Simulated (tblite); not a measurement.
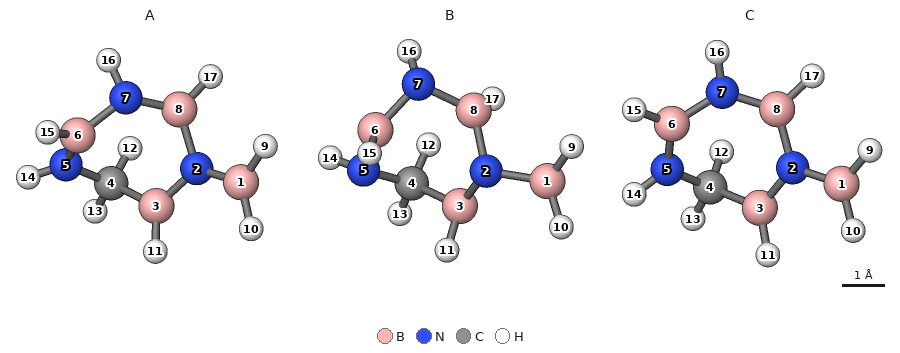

3 geometries from one relaxation of CH$_{9}$B$_{4}$N$_{3}$, in shuffled order. Style: ball-and-stick. Shown at a tilt.

All numbers below come from GFN2-xTB geometry optimisation, gas phase (tblite). 

Question: Put them in the order of the run, from the start to the converged end.

Answer: B, A, C. They are steps 0, 15, 77, at +424.4 kJ/mol, +68.4 kJ/mol relative to the last. Over 77 geometry steps the energy falls by 424.4 kJ/mol. The largest move after the best rigid fit is that of H15, 1.48 Å. By element the largest moves are H 1.48 Å, N 0.51 Å, B 0.25 Å, C 0.10 Å. Among the contacts that change: N5–B6 1.526 → 1.382 Å, N7–B8 1.521 → 1.398 Å, B1–N2 1.515 → 1.420 Å, B6–N7 1.535 → 1.446 Å. Bond angles that change, for instance: B6–N7–B8 105.9° → 130.5°, B3–N2–B8 108.7° → 122.5°, C4–B3–H11 108.8° → 121.0°.

Timing: the GFN2-xTB geometry optimisation behind this (17 atoms in its input) took 0.75 s (wall time) on one thread of Arm Neoverse N1, with a peak memory of 0.18 GiB. The host was shared with other jobs.
